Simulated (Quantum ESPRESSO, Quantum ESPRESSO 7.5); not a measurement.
# ordered ZnS(1-x)Se(x) in the cubic cell: a series in the share x of Se

Aim: how the results for ordered ZnS(1-x)Se(x) in the cubic cell change with the share x of Se.

Method: plane-wave DFT, PBE, GBRV ultrasoft pseudopotentials, in Quantum ESPRESSO 7.5.

**1. Set-up**

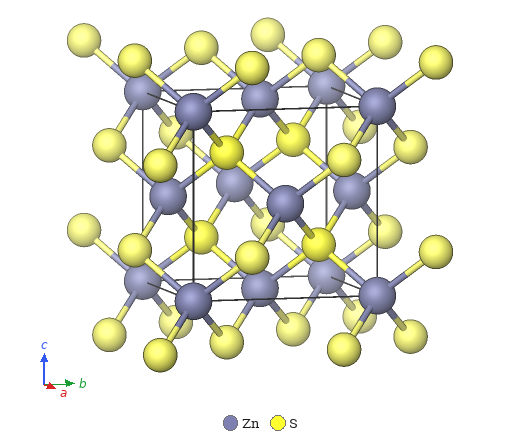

The starting structure, seen from the side, with the c axis up (zinc blue, sulfur yellow). Some periodic images of atoms are drawn too.

Set-up: Conventional cubic cells; the three axes and the atoms relax, the angles stay right. pwcond (ikind = 0) gives the complex bands along [001] at three points across. Fixed occupations.

**2. Relaxing cell and ions, 0**

What the set-up leaves free in this member is relaxed.

Input file m0.relax.in:

```
&control
  prefix = 'm0.relax'
  outdir = './out'
  pseudo_dir = './pseudo'
  nstep = 60
  forc_conv_thr = 0.0004
  calculation = 'vc-relax'
/
&system
  ibrav = 0
  nat = 8
  ntyp = 2
  ecutwfc = 50
  ecutrho = 250
  occupations = 'fixed'
/
&electrons
  conv_thr = 1e-10
  mixing_beta = 0.6
  electron_maxstep = 120
/
&ions
/
&cell
  cell_dofree = 'xyz'
  press_conv_thr = 0.3
/
ATOMIC_SPECIES
  Zn  65.3800  zn_pbe_v1.uspp.F.UPF
  S   32.0600  s_pbe_v1.4.uspp.F.UPF
CELL_PARAMETERS angstrom
  5.45000000000000 0.00000000000000 0.00000000000000
  0.00000000000000 5.45000000000000 0.00000000000000
  0.00000000000000 0.00000000000000 5.45000000000000
ATOMIC_POSITIONS crystal
  Zn  0.000000000000 0.000000000000 0.000000000000
  Zn  0.500000000000 0.500000000000 0.000000000000
  Zn  0.500000000000 0.000000000000 0.500000000000
  Zn  0.000000000000 0.500000000000 0.500000000000
  S   0.250000000000 0.250000000000 0.250000000000
  S   0.750000000000 0.750000000000 0.250000000000
  S   0.750000000000 0.250000000000 0.750000000000
  S   0.250000000000 0.750000000000 0.750000000000
K_POINTS automatic
  4 4 4 0 0 0
```

Started as:

```console
> OMP_NUM_THREADS=1 mpirun -n 4 pw.x -nk 4 -in m0.relax.in > m0.relax.out
```

What it wrote:

```text
Program PWSCF v.7.5 starts
[citation notice left out]

     Parallel version (MPI & OpenMP), running on       4 processor cores
     Number of MPI processes:                 4
     Threads/MPI process:                     1

     MPI processes distributed on     1 nodes
[...]
Current dimensions of program PWSCF are:
     Max number of different atomic species (ntypx) = 10
     Max number of k-points (npk) =  40000
     Max angular momentum in pseudopotentials (lmaxx) =  4
     Found identity + ( -0.5000 -0.5000  0.0000) symmetry
     This is a supercell, fractional translations are disabled
     Message from routine setup:
     using ibrav=0 with symmetry is DISCOURAGED, use correct ibrav instead

     K-points division:     npool     =       4
     Subspace diagonalization in iterative solution of the eigenvalue problem:
     a serial algorithm will be used

     G-vector sticks info
     --------------------
     sticks:   dense  smooth     PW     G-vecs:    dense   smooth      PW
     Sum        2093    1685    489                72743    52179    8217

     Using Slab Decomposition

     bravais-lattice index     =            0
     lattice parameter (alat)  =      10.2990  a.u.
     unit-cell volume          =    1092.4111 (a.u.)^3
     number of atoms/cell      =            8
     number of atomic types    =            2
     number of electrons       =       104.00
     number of Kohn-Sham states=           52
     kinetic-energy cutoff     =      50.0000  Ry
     charge density cutoff     =     250.0000  Ry
     scf convergence threshold =      1.0E-10
     mixing beta               =       0.6000
     number of iterations used =            8  plain     mixing
     energy convergence thresh.=      1.0E-04
     force convergence thresh. =      4.0E-04
     press convergence thresh. =      3.0E-01
     Exchange-correlation=  SLA  PW   PBX  PBC
                           (   1   4   3   4   0   0   0)
     nstep                     =           60

     celldm(1)=  10.299007  celldm(2)=   0.000000  celldm(3)=   0.000000
     celldm(4)=   0.000000  celldm(5)=   0.000000  celldm(6)=   0.000000

     crystal axes: (cart. coord. in units of alat)
               a(1) = (   1.000000   0.000000   0.000000 )
               a(2) = (   0.000000   1.000000   0.000000 )
               a(3) = (   0.000000   0.000000   1.000000 )

     reciprocal axes: (cart. coord. in units 2 pi/alat)
               b(1) = (  1.000000  0.000000  0.000000 )
               b(2) = (  0.000000  1.000000  0.000000 )
               b(3) = (  0.000000  0.000000  1.000000 )

     PseudoPot. # 1 for Zn read from file:
     ./pseudo/zn_pbe_v1.uspp.F.UPF
     Pseudo is Ultrasoft, Zval = 20.0
     Generated by new atomic code, or converted to UPF format
     Using radial grid of  943 points,  6 beta functions with:
                l(1) =   0
                l(2) =   0
                l(3) =   1
                l(4) =   1
                l(5) =   2
                l(6) =   2
     Q(r) pseudized with  8 coefficients,  rinner =    1.100   1.100   1.100
                                                       1.100   1.100

     PseudoPot. # 2 for S  read from file:
     ./pseudo/s_pbe_v1.4.uspp.F.UPF
     Pseudo is Ultrasoft + core correction, Zval =  6.0
     Generated by new atomic code, or converted to UPF format
     Using radial grid of  907 points,  6 beta functions with:
                l(1) =   0
                l(2) =   0
                l(3) =   1
                l(4) =   1
                l(5) =   2
                l(6) =   2
     Q(r) pseudized with  8 coefficients,  rinner =    1.300   1.300   1.300
                                                       1.300   1.300

     atomic species   valence    mass     pseudopotential
     Zn               20.00    65.38000     Zn( 1.00)
     S                 6.00    32.06000     S ( 1.00)

     24 Sym. Ops. (no inversion) found

   Cartesian axes

     site n.     atom                  positions (alat units)
         1        Zn     tau(   1) = (   0.0000000   0.0000000   0.0000000  )
         2        Zn     tau(   2) = (   0.5000000   0.5000000   0.0000000  )
         3        Zn     tau(   3) = (   0.5000000   0.0000000   0.5000000  )
         4        Zn     tau(   4) = (   0.0000000   0.5000000   0.5000000  )
         5        S      tau(   5) = (   0.2500000   0.2500000   0.2500000  )
         6        S      tau(   6) = (   0.7500000   0.7500000   0.2500000  )
         7        S      tau(   7) = (   0.7500000   0.2500000   0.7500000  )
         8        S      tau(   8) = (   0.2500000   0.7500000   0.7500000  )

     number of k points=    10
                       cart. coord. in units 2pi/alat
        k(    1) = (   0.0000000   0.0000000   0.0000000), wk =   0.0312500
        k(    2) = (   0.0000000   0.0000000   0.2500000), wk =   0.1875000
        k(    3) = (   0.0000000   0.0000000  -0.5000000), wk =   0.0937500
        k(    4) = (   0.0000000   0.2500000   0.2500000), wk =   0.3750000
        k(    5) = (   0.0000000   0.2500000  -0.5000000), wk =   0.3750000
        k(    6) = (   0.0000000  -0.5000000  -0.5000000), wk =   0.0937500
        k(    7) = (   0.2500000   0.2500000   0.2500000), wk =   0.2500000
        k(    8) = (   0.2500000   0.2500000  -0.5000000), wk =   0.3750000
        k(    9) = (   0.2500000  -0.5000000  -0.5000000), wk =   0.1875000
        k(   10) = (  -0.5000000  -0.5000000  -0.5000000), wk =   0.0312500

     Dense  grid:    72743 G-vectors     FFT dimensions: (  54,  54,  54)

     Smooth grid:    52179 G-vectors     FFT dimensions: (  48,  48,  48)

     Estimated max dynamical RAM per process >     139.42 MB

     Estimated total dynamical RAM >     504.41 MB

     Initial potential from superposition of free atoms

     starting charge     103.9993, renormalised to     104.0000
     Starting wfcs are   68 randomized atomic wfcs

     total cpu time spent up to now is        1.9 secs

     per-process dynamical memory:    77.3 Mb

     Self-consistent Calculation

     iteration #  1     ecut=    50.00 Ry     beta= 0.60
     Davidson diagonalization with overlap
     ethr =  1.00E-02,  avg # of iterations =  1.2

     Threshold (ethr) on eigenvalues was too large:
     Diagonalizing with lowered threshold

     Davidson diagonalization with overlap
     ethr =  4.08E-04,  avg # of iterations =  2.0

     total cpu time spent up to now is        5.8 secs

     total energy              =   -1942.93126342 Ry
     estimated scf accuracy    <       0.42577203 Ry

     iteration #  2     ecut=    50.00 Ry     beta= 0.60
[...]
Computing stress (Cartesian axis) and pressure

          total   stress  (Ry/bohr**3)                   (kbar)     P=       -0.41
  -0.00000280   0.00000000   0.00000000           -0.41        0.00        0.00
   0.00000000  -0.00000280   0.00000000            0.00       -0.41        0.00
   0.00000000   0.00000000  -0.00000280            0.00        0.00       -0.41

     Energy error            =      4.2E-05 Ry
     Gradient error          =      3.8E-09 Ry/Bohr
     Cell gradient error     =      4.1E-01 kbar

     number of scf cycles    =   3
     number of bfgs steps    =   2

     enthalpy           old  =   -1943.0884403913 Ry
     enthalpy           new  =   -1943.0884826736 Ry

     CASE: enthalpy          _new < enthalpy          _old

     new trust radius        =       0.0012946860 bohr
     new conv_thr            =            1.0E-12 Ry

     new unit-cell volume =   1085.48725 a.u.^3 (   160.85261 Ang^3 )
     density =      4.02363 g/cm^3

CELL_PARAMETERS (angstrom)
   5.438461289   0.000000000   0.000000000
   0.000000000   5.438461289   0.000000000
   0.000000000   0.000000000   5.438461289

ATOMIC_POSITIONS (crystal)
Zn               0.0000000000        0.0000000000        0.0000000000
Zn               0.5000000000        0.5000000000        0.0000000000
Zn               0.5000000000        0.0000000000        0.5000000000
Zn               0.0000000000        0.5000000000        0.5000000000
S                0.2499999982        0.2499999982        0.2499999982
S                0.7500000018        0.7500000018        0.2499999982
S                0.7500000018        0.2499999982        0.7500000018
S                0.2499999982        0.7500000018        0.7500000018

[...]
NEW-OLD atomic charge density approx. for the potential
     New effective cutoffs (rho, wfc):  250.43   50.20

     total cpu time spent up to now is       87.1 secs

     per-process dynamical memory:   101.9 Mb

[...]
!    total energy              =   -1943.08848357 Ry
[...]
Total force =     0.000000     Total SCF correction =     0.000000
[...]
Self-consistent Calculation

     iteration #  1     ecut=    50.00 Ry     beta= 0.60
     Davidson diagonalization with overlap
     ethr =  1.00E-06,  avg # of iterations =  8.9

     total cpu time spent up to now is      117.0 secs

     total energy              =   -1942.93738964 Ry
     estimated scf accuracy    <       0.42196211 Ry

[...]
iteration # 14     ecut=    50.00 Ry     beta= 0.60
[...]
End of self-consistent calculation

          k = 0.0000 0.0000 0.0000 (  6451 PWs)   bands (ev):

  -118.3483-118.3483-118.3483-118.3483 -72.5179 -72.5179 -72.5179 -72.5177
   -72.5177 -72.5177 -72.5177 -72.5177 -72.5177 -72.5177 -72.5177 -72.5177
    -6.5284  -5.3323  -5.3323  -5.3323   0.2141   0.2141   0.2141   0.2247
     0.2247   0.2247   0.5532   0.5532   0.5532   0.5532   0.5532   0.5532
     0.7025   0.7025   0.7740   0.7740   0.7740   0.9108   0.9108   0.9108
     2.0017   2.0017   2.0017   4.3320   4.3320   4.3320   4.3320   4.3320
     4.3320   6.4860   6.4860   6.4860

          k = 0.0000 0.0000 0.2505 (  6495 PWs)   bands (ev):

  -118.3483-118.3483-118.3483-118.3483 -72.5179 -72.5179 -72.5179 -72.5178
   -72.5178 -72.5178 -72.5178 -72.5178 -72.5178 -72.5177 -72.5177 -72.5176
    -6.3775  -5.5370  -5.3295  -5.3295   0.1992   0.2075   0.2624   0.2624
     0.2853   0.2853   0.4917   0.4917   0.5196   0.5196   0.5727   0.5727
     0.6870   0.7130   0.7391   0.7474   0.7474   0.7635   0.9978   0.9978
     1.9949   1.9949   2.6593   4.0694   4.0694   4.0798   4.0798   4.6002
     4.6002   5.4212   6.0913   6.0913

          k = 0.0000 0.0000-0.5011 (  6480 PWs)   bands (ev):

  -118.3483-118.3483-118.3483-118.3483 -72.5179 -72.5179 -72.5179 -72.5179
   -72.5177 -72.5177 -72.5177 -72.5177 -72.5177 -72.5177 -72.5177 -72.5177
    -5.9835  -5.9835  -5.3267  -5.3267   0.1850   0.1850   0.3581   0.3581
     0.3656   0.3656   0.3656   0.3656   0.4944   0.4944   0.6500   0.6500
     0.6655   0.6655   0.6663   0.6663   0.7383   0.7383   1.0825   1.0825
     1.9865   1.9865   3.8276   3.8276   3.8457   3.8457   3.9414   3.9414
     5.2889   5.2889   5.2889   5.2889

          k = 0.0000 0.2505 0.2505 (  6500 PWs)   bands (ev):

  -118.3483-118.3483-118.3483-118.3483 -72.5179 -72.5179 -72.5179 -72.5178
   -72.5178 -72.5178 -72.5178 -72.5178 -72.5177 -72.5177 -72.5176 -72.5176
    -6.2407  -5.5021  -5.5021  -5.3551   0.2361   0.2698   0.2792   0.2792
     0.2868   0.3126   0.4503   0.4503   0.4952   0.5228   0.5228   0.6034
     0.6879   0.7137   0.7360   0.7469   0.7469   0.8026   0.8026   1.0328
     1.9557   2.4679   2.4679   3.4664   4.1963   4.1963   4.5210   4.6333
     4.6333   4.7343   5.6598   6.2893

          k = 0.0000 0.2505-0.5011 (  6452 PWs)   bands (ev):

  -118.3483-118.3483-118.3483-118.3483 -72.5178 -72.5178 -72.5178 -72.5178
   -72.5178 -72.5178 -72.5177 -72.5177 -72.5177 -72.5177 -72.5176 -72.5176
    -5.8892  -5.8892  -5.4239  -5.4239   0.2541   0.2541   0.3527   0.3527
     0.3576   0.3576   0.3798   0.3798   0.4340   0.4340   0.6432   0.6432
     0.6819   0.6819   0.6984   0.6984   0.7387   0.7387   0.9339   0.9339
     2.0898   2.0898   3.3890   3.3890   3.5819   3.5819   4.7898   4.7898
     4.8348   4.8348   5.6121   5.6121

          k = 0.0000-0.5011-0.5011 (  6496 PWs)   bands (ev):

  -118.3483-118.3483-118.3483-118.3483 -72.5178 -72.5178 -72.5178 -72.5178
   -72.5178 -72.5178 -72.5178 -72.5178 -72.5177 -72.5177 -72.5177 -72.5177
    -5.6581  -5.6581  -5.6581  -5.6581   0.3453   0.3453   0.3453   0.3453
     0.3754   0.3754   0.3754   0.3754   0.5056   0.5056   0.5056   0.5056
     0.6886   0.6886   0.6886   0.6886   0.7620   0.7620   0.7620   0.7620
     2.5952   2.5952   2.5952   2.5952   4.0483   4.0483   4.0483   4.0483
     5.6095   5.6095   5.6095   5.6095

[...]
highest occupied level (ev):     6.4860

!    total energy              =   -1943.08831069 Ry
     estimated scf accuracy    <          9.6E-13 Ry

     The total energy is the sum of the following terms:
     one-electron contribution =   -1828.33154014 Ry
     hartree contribution      =     940.92837220 Ry
     xc contribution           =    -202.74309994 Ry
     ewald contribution        =    -852.94204280 Ry

     convergence has been achieved in  14 iterations

     Forces acting on atoms (cartesian axes, Ry/au):

     atom    1 type  1   force =     0.00000000    0.00000000    0.00000000
     atom    2 type  1   force =     0.00000000    0.00000000    0.00000000
     atom    3 type  1   force =     0.00000000    0.00000000    0.00000000
     atom    4 type  1   force =     0.00000000    0.00000000    0.00000000
     atom    5 type  2   force =    -0.00000004   -0.00000004   -0.00000004
     atom    6 type  2   force =     0.00000004    0.00000004   -0.00000004
     atom    7 type  2   force =     0.00000004   -0.00000004    0.00000004
     atom    8 type  2   force =    -0.00000004    0.00000004    0.00000004

     Total force =     0.000000     Total SCF correction =     0.000000
     SCF correction compared to forces is large: reduce conv_thr to get better values

     Computing stress (Cartesian axis) and pressure

          total   stress  (Ry/bohr**3)                   (kbar)     P=       -0.09
  -0.00000063   0.00000000   0.00000000           -0.09        0.00        0.00
   0.00000000  -0.00000063   0.00000000            0.00       -0.09        0.00
   0.00000000   0.00000000  -0.00000063            0.00        0.00       -0.09

[...]
=------------------------------------------------------------------------------=
   JOB DONE.
=------------------------------------------------------------------------------=
```

Wall time 2.5 min (4 MPI ranks of Arm Neoverse V1, shared host); peak memory 0.65 GiB.

The steps of the relaxation:

```tsv
step	energy less that of the first step (eV)	largest force (eV/Å)	volume (Å³)
1	0.0000	0.0000	161.88
2	-0.0009	0.0000	161.51
3	-0.0014	0.0000	160.95
4	-0.0014	0.0000	160.85
5	0.0009	0.0000	160.85
```

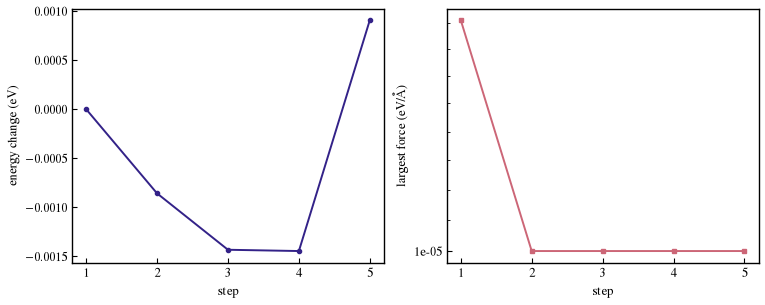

Energy and largest force along the relaxation.

```tsv
conventional cell, symmetrised	before	after	change
a (Å)	5.450	5.438	-0.2 %
b (Å)	5.450	5.438	-0.2 %
c (Å)	5.450	5.438	-0.2 %
volume (Å³/atom)	20.23	20.11	-0.6 %
```

Final coordinates:

```cif
data_structure
_symmetry_space_group_name_H-M 'P 1'
_symmetry_Int_Tables_number 1
_cell_length_a 5.4385
_cell_length_b 5.4385
_cell_length_c 5.4385
_cell_angle_alpha 90.000
_cell_angle_beta 90.000
_cell_angle_gamma 90.000
_cell_volume 160.85
loop_
_atom_site_label
_atom_site_type_symbol
_atom_site_fract_x
_atom_site_fract_y
_atom_site_fract_z
_atom_site_occupancy
Zn1 Zn 0.00000 0.00000 0.00000 1
Zn2 Zn 0.50000 0.50000 0.00000 1
Zn3 Zn 0.50000 0.00000 0.50000 1
Zn4 Zn 0.00000 0.50000 0.50000 1
S5 S 0.25000 0.25000 0.25000 1
S6 S 0.75000 0.75000 0.25000 1
S7 S 0.75000 0.25000 0.75000 1
S8 S 0.25000 0.75000 0.75000 1
```

 The last row is no step: it is a fresh SCF in the final cell with a new plane-wave basis, +2 meV from the row before.

This step gave:

| Quantity | Value |
| --- | --- |
| free energy | -26437.0633 eV |
| valence top, on the run's zero | 6.486 eV |

(Part 1 of 7 ends here.)

[Logs are printed without paths, hosts, clocks, repeated set-up lines and the standing remarks that a program may print on its own settings, such as how far it seeks lower states.]

[Hosts, paths, dates, database ids (printed as entryN), source tags and the programs' standing remarks are cut or masked in the printed files.]

[Maps of the electrostatic potential energy from the unnamed code leave out the sawtooth potential of an applied field or a dipole correction, so their vacuum need not be flat; planar profiles and work functions include it.]
